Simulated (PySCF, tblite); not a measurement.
# C₃H₆As radical: geometry, infrared bands and EPR parameters

Wanted: the infrared bands and EPR parameters of C₃H₆As radical (`[H]/[C]=C/C[AsH2]`), by calculation.

The runs use tblite 0.8.0 and PySCF 2.14.0, with density-fitted response routines of our own; the level of theory stands in each step. All values are computed, except where a source is named. Atoms count from 0, in the outputs and in this text.

## Step 1: The molecule as given

10 atoms, charge 0, multiplicity 2; geometry from: force field or distance geometry start.

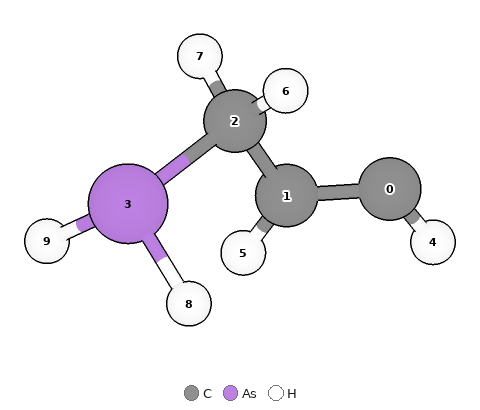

As it starts; carbon grey, arsenic purple, hydrogen white, atoms numbered.

## Step 2: Relaxing the molecule with GFN2-xTB

Job settings and geometry (Å):

```
{"job": {"kind": "relax", "xc": "GFN2-xTB", "basis": "xTB"}, "charge": 0, "multiplicity": 2}
C      2.022900    -0.097000     0.222600
C      0.786900    -0.131400    -0.321100
C     -0.159700     0.912700     0.134600
As    -1.877500    -0.067400     0.355400
H      2.769000    -0.845600    -0.055200
H      0.483700    -0.888800    -1.036600
H      0.093600     1.328400     1.130000
H     -0.276500     1.742700    -0.590200
H     -1.444500    -1.373500     1.160200
H     -2.389000    -0.575500    -1.022100
```

Started as:

```
OMP_NUM_THREADS=1 python probes_run.py task.json out
```

One launch serves the whole session: the jobs run in the order shown.

Log:

```text
step      E/eV     max force
  0    -317.39705    4.091
  1    -317.66148    3.263
  2    -317.86061    1.301
  3    -318.05725    1.407
  4    -318.16390    0.810
  5    -318.20065    0.644
  6    -318.25044    0.554
  7    -318.26520    0.443
  8    -318.27860    0.310
  9    -318.28407    0.253
 10    -318.28795    0.207
 11    -318.29075    0.184
 12    -318.29409    0.252
 13    -318.29823    0.255
 14    -318.30208    0.221
 15    -318.30446    0.102
 16    -318.30545    0.077
 17    -318.30601    0.069
 18    -318.30648    0.064
 19    -318.30683    0.063
 20    -318.30718    0.079
 21    -318.30762    0.083
 22    -318.30828    0.087
 23    -318.30920    0.116
 24    -318.31020    0.112
 25    -318.31096    0.072
 26    -318.31149    0.066
 27    -318.31209    0.079
 28    -318.31316    0.131
 29    -318.31506    0.213
 30    -318.31762    0.261
 31    -318.32037    0.212
 32    -318.32314    0.131
 33    -318.32473    0.156
 34    -318.32635    0.129
 35    -318.32768    0.361
 36    -318.32952    0.113
 37    -318.33043    0.054
 38    -318.33075    0.040
 39    -318.33090    0.047
 40    -318.33107    0.044
 41    -318.33119    0.038
 42    -318.33131    0.028
 43    -318.33141    0.027
 44    -318.33150    0.049
 45    -318.33160    0.046
 46    -318.33171    0.037
 47    -318.33180    0.025
 48    -318.33189    0.026
 49    -318.33196    0.032
 50    -318.33204    0.031
 51    -318.33211    0.024
 52    -318.33216    0.018
 53    -318.33220    0.020
 54    -318.33223    0.018
 55    -318.33226    0.016
 56    -318.33229    0.014
 57    -318.33231    0.011
 58    -318.33232    0.011
 59    -318.33233    0.010
```

Hardware: 1 thread of Arm Neoverse V2, shared host.

Step by step: (not every step is listed)

```csv
step,energy from step 0 (eV),largest force (eV/Å)
0,0.0000,4.0907
1,-0.2644,3.2628
2,-0.4636,1.3015
3,-0.6602,1.4073
4,-0.7669,0.8096
5,-0.8036,0.6441
6,-0.8534,0.5544
7,-0.8682,0.4425
8,-0.8816,0.3099
12,-0.8970,0.2525
16,-0.9084,0.0769
20,-0.9101,0.0786
24,-0.9132,0.1122
28,-0.9161,0.1307
32,-0.9261,0.1312
36,-0.9325,0.1131
40,-0.9340,0.0443
44,-0.9345,0.0493
48,-0.9348,0.0260
52,-0.9351,0.0184
54,-0.9352,0.0177
55,-0.9352,0.0164
56,-0.9352,0.0144
57,-0.9353,0.0107
58,-0.9353,0.0108
59,-0.9353,0.0095
```

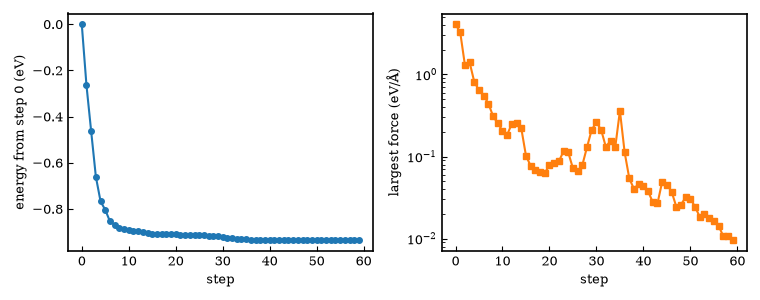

Energy and force, step by step.

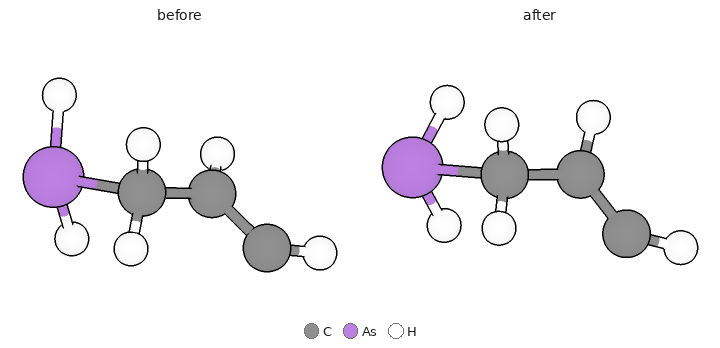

The geometry before (left) and after (right).

Close pairs (by a distance rule), those that changed most:

```csv
bond,before (Å),after (Å),change (Å)
As3–H8,1.594,1.500,-0.095
C0–C1,1.351,1.293,-0.058
As3–H9,1.555,1.505,-0.049
C0–H4,1.093,1.064,-0.029
C1–H5,1.085,1.102,+0.017
C2–H6,1.108,1.092,-0.016
C2–H7,1.108,1.095,-0.013
C1–C2,1.481,1.494,+0.013
```

The final coordinates are the input of the step that follows.

## Step 3: Harmonic vibrations with GFN2-xTB

Job settings and geometry (Å):

```
{"job": {"kind": "ir", "xc": "GFN2-xTB", "basis": "xTB"}, "charge": 0, "multiplicity": 2}
C      1.837982    -0.425466     0.261040
C      0.795468    -0.030799    -0.393302
C     -0.251461     0.903149     0.119310
As    -1.971521    -0.037033     0.492071
H      2.684182    -1.056108     0.123777
H      0.579164    -0.406421    -1.406675
H      0.081275     1.389800     1.038814
H     -0.462514     1.682901    -0.619685
H     -1.322712    -1.209888     1.164423
H     -1.960980    -0.805481    -0.802301
```

Log:

```text
mode    cm-1     km/mol
  1      80.1      1.23
  2     149.4      0.67
  3     235.0      0.23
  4     364.9     16.33
  5     526.6     52.97
  6     623.1      7.41
  7     662.7     12.50
  8     688.0     13.80
  9     717.0     11.78
 10     769.8     32.72
 11     874.9     54.89
 12    1015.5    141.98
 13    1029.1     25.06
 14    1107.6      3.14
 15    1176.6     11.42
 16    1222.7      0.68
 17    1434.0      0.29
 18    1718.9      4.95
 19    1908.0    755.85
 20    1950.9    623.23
 21    2741.4     33.47
 22    2914.8     48.04
 23    2954.7     36.63
 24    3197.0     14.06
```

Which atoms move in the most intense modes:

```csv
cm⁻¹,km/mol,atoms
527,53.0,"C2 48 %, As3 14 %, H4 13 %"
875,54.9,"C2 26 %, H8 21 %, H7 18 %, H6 14 %"
1016,142.0,"H8 47 %, H9 46 %"
1908,755.9,H9 97 %
1951,623.2,H8 97 %
2741,33.5,H5 94 %
2915,48.0,H7 92 %
2955,36.6,H6 92 %
```

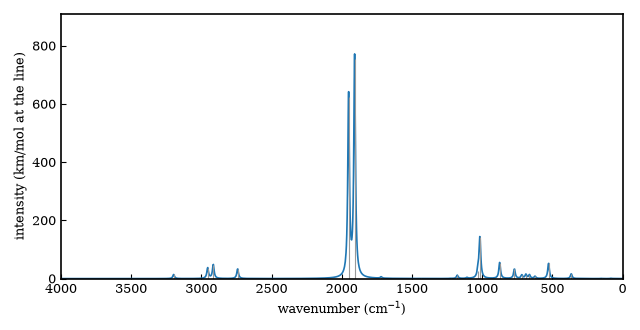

The infrared spectrum from these modes, unscaled. Lines are broadened to a width of 14 cm⁻¹ (Lorentzian).

## Step 4: EPR parameters: B3LYP/def2-TZVP-core+pcH-1

The job, as its differences from that of step 3:

```diff
@@ -1,2 +1,2 @@
-{"job": {"kind": "ir", "xc": "GFN2-xTB", "basis": "xTB"}, "charge": 0, "multiplicity": 2}
+{"job": {"kind": "epr", "basis": "pcH-1"}, "charge": 0, "multiplicity": 2}
 C      1.837982    -0.425466     0.261040
```

Level: UKS B3LYP, def2-TZVP-core on As, pcH-1 on C H, non-relativistic, mean-field spin-orbit, GIAO.

Log:

```text
UKS, coarse grid
  cycle   1  E = -2353.69778716  |g| = 1.36e+00
  cycle   2  E = -2353.68567039  |g| = 6.48e-01
  cycle   3  E = -2353.72182386  |g| = 3.61e-01
  cycle   4  E = -2353.75525926  |g| = 8.26e-02
  cycle   5  E = -2353.75869041  |g| = 2.11e-02
  cycle   6  E = -2353.75890976  |g| = 6.70e-03
  cycle   7  E = -2353.75894144  |g| = 2.26e-03
  cycle   8  E = -2353.75895295  |g| = 1.32e-03
  cycle   9  E = -2353.75895759  |g| = 6.52e-04
UKS, final grid
  cycle   1  E = -2353.75892866  |g| = 3.25e-04
  cycle   2  E = -2353.75892881  |g| = 3.14e-04
  cycle   3  E = -2353.75892889  |g| = 1.25e-04
  cycle   4  E = -2353.75892894  |g| = 8.61e-05
  cycle   5  E = -2353.75892895  |g| = 3.50e-05
  cycle   6  E = -2353.75892895  |g| = 1.02e-05
E = -2353.75892895 Eh   <S^2> = 0.7593 (exact 0.7500)
g shifts (ppm)      1          2          3
  rmc          -140       -140       -140
  gc             12         12         14
  oz_so         -11       1336       3518
  total        -140       1208       3393
hyperfine (MHz)  atom isotope    a_iso     a_fc   dipolar eigenvalues
    0   13C     296.09     296.14    -81.74    -59.38    141.12
    1   13C     -12.61     -12.63    -19.07      1.93     17.14
    2   13C      67.99      68.00     -4.35     -4.05      8.40
    3  75As       4.99       4.51     -5.89      2.24      3.65
    4    1H      39.70      39.69    -32.38     -7.29     39.67
    5    1H     174.78     174.78     -5.18     -1.58      6.76
    6    1H      -4.41      -4.41     -5.99     -2.40      8.40
    7    1H      -7.03      -7.03     -2.71     -2.40      5.11
    8    1H       0.92       0.92     -1.91     -1.62      3.53
    9    1H      -0.40      -0.41     -1.28     -0.89      2.17
```

Wall time 73 s (1 thread of Arm Neoverse V2, shared host); peak memory 0.9 GiB.

Principal g values 2.00218, 2.00353, 2.00571; g(iso) = 2.00381, against 2.00232 for a free electron.

Hyperfine couplings; where a row names several nuclei, a(iso) is their mean (it holds for fast rotation or exchange) and the dipolar term the largest among them:

```csv
nuclei,isotope,a(iso) (MHz),"a(iso) (G, at g = 2.0023)",largest dipolar term (MHz)
C0,13C,296.1,105.7,141.1
H5,1H,174.8,62.4,6.8
C2,13C,68.0,24.3,8.4
H4,1H,39.7,14.2,39.7
C1,13C,-12.6,-4.5,-19.1
"H6, H7",1H,-5.7,-2.0,8.4
As3,75As,5.0,1.8,-5.9
"H8, H9",1H,0.3,0.1,3.5
```

Mulliken spin populations:

```csv
atom,value (e)
C0,1.04
C1,-0.17
C2,0.04
As3,0.00
H4,0.01
H5,0.09
H6,0.01
H7,0.00
H8,0.00
H9,0.00
```

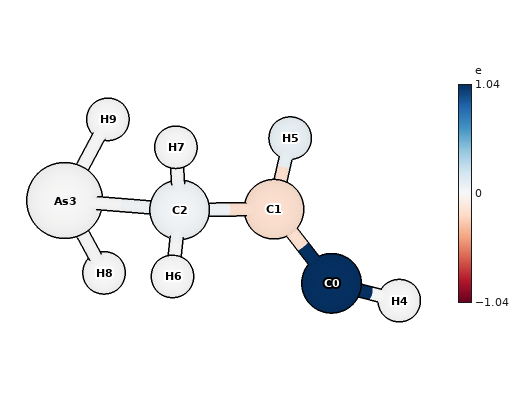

Mulliken spin populations, as colours on the atoms.

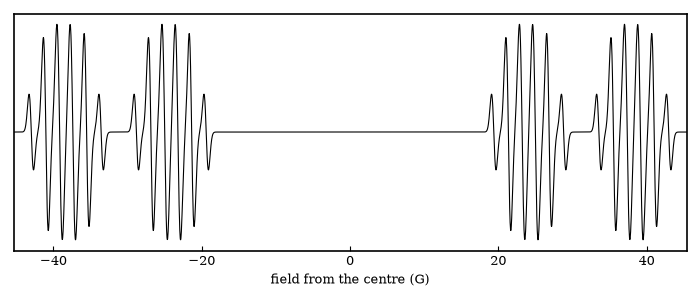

First-order isotropic spectrum (first derivative, main isotopes with spin only, couplings over 0.8 MHz, Gaussian width 0.3 G; couplings of the frozen geometry, rotation of groups not averaged beyond the rows shown).

The fields below are evaluated on a grid from the run's orbitals.

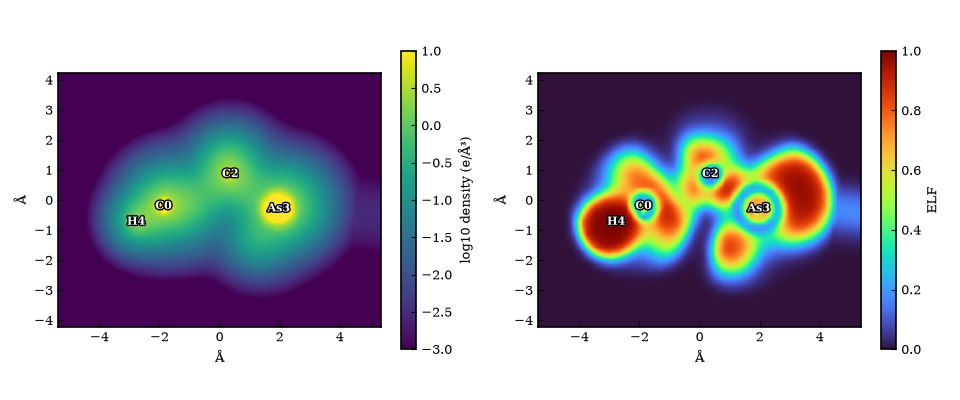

Density (left) and ELF (right) in a plane through or near 4 of the atoms.

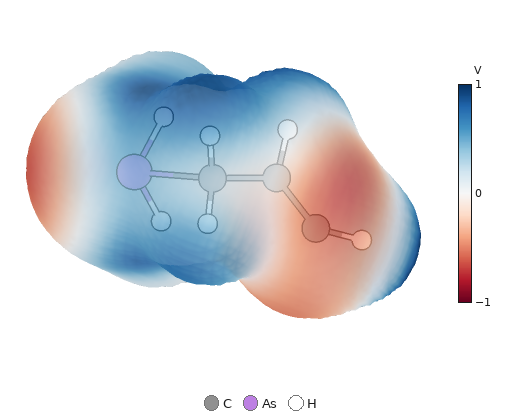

The potential that a unit positive charge feels on the 0.002 e/bohr³ surface, from -0.62 V near C0 to 1.00 V near H4.

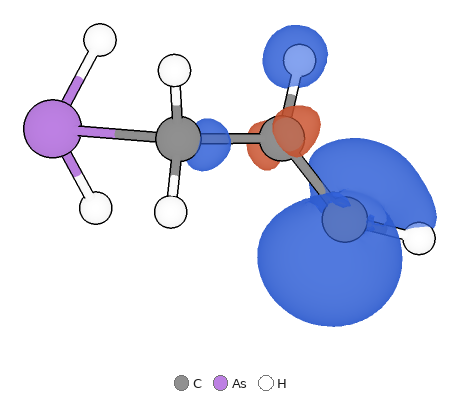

Spin density at ±0.05 e/Å³ (alpha excess blue, beta excess red).

## Step 5: Outcome

```
                                                                  quantity                  value
                                 strongest single infrared mode (GFN2-xTB)  1908 cm⁻¹, 756 km/mol
                                              zero-point energy (GFN2-xTB)          43.0 kcal/mol
                                                            g(iso) (B3LYP)                2.00381
                                                                      ⟨S²⟩     0.759 (exact 0.75)
                                        largest a(iso) (averaged by class)   13C on C0, 296.1 MHz
potential on the surface of density 0.002 e/bohr³, 1st and 99th percentile     -0.62 V and 1.00 V
```

**Reading.** Relaxing lowered the energy by 0.935 eV in 59 steps; the close pair that moved most is As3–H8, from 1.594 to 1.500 Å. All 24 modes are real, so the xTB geometry is a minimum. The strongest single mode, at 1908 cm⁻¹, moves mainly H9. GFN2-xTB is a fitted tight-binding method: band positions and strengths are rough. Its intensities can rank the bands wrongly. C0 carries the largest spin population, 1.04 e. The isotropic g lies 1.5 ppt above the free-electron value. The hyperfine terms hold no scalar relativity, which the heavier nuclei need.
